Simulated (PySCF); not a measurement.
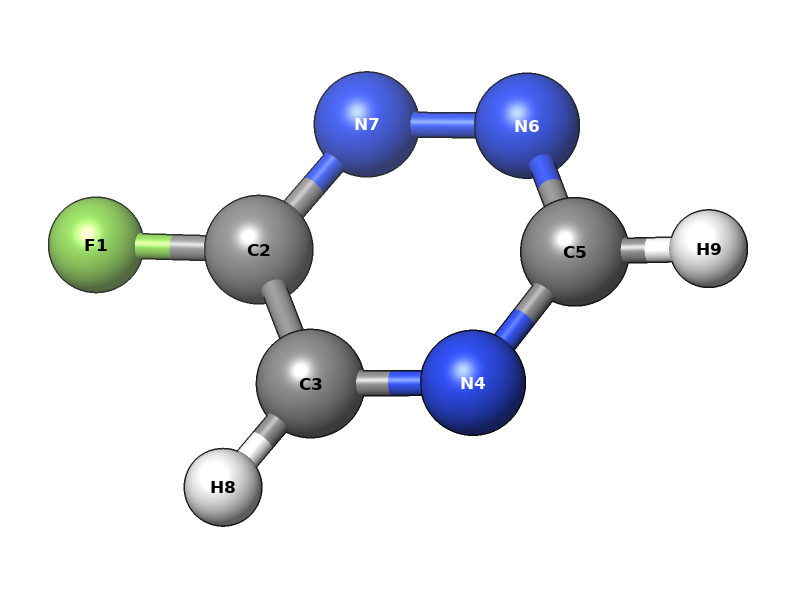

Computed geometry: GFN2-xTB optimisation. No frequency run is at hand to confirm it as a minimum. Electric field gradients from the ground-state density, B3LYP/pcJ-1 (PySCF 2.14.0), non-relativistic apart from any core potentials.

Give the largest field-gradient component, the quadrupole coupling constant and the asymmetry for 14N at N4 (Q = 20.44 mb), 14N at N6 (Q = 20.44 mb), 14N at N7 (Q = 20.44 mb), 2H at H8 (Q = 2.86 mb), 2H at H9 (Q = 2.86 mb).

```json
{"atom": "N4", "V_zz (a.u.)": "−1.193", "e²qQ/h (MHz)": "−5.73", "η": "0.52"}
{"atom": "N6", "V_zz (a.u.)": "−1.341", "e²qQ/h (MHz)": "−6.44", "η": "0.12"}
{"atom": "N7", "V_zz (a.u.)": "−1.272", "e²qQ/h (MHz)": "−6.11", "η": "0.14"}
{"atom": "H8", "V_zz (a.u.)": "0.306", "e²qQ/h (MHz)": "0.205", "η": "0.06"}
{"atom": "H9", "V_zz (a.u.)": "0.307", "e²qQ/h (MHz)": "0.206", "η": "0.06"}
```

Time and hardware: the B3LYP/pcJ-1 indirect spin-spin coupling run behind this (9 atoms in its input) took 35 s of wall time on one thread of Arm Neoverse V2, with a peak memory of 0.81 GiB. The host was shared, so the time is rough.
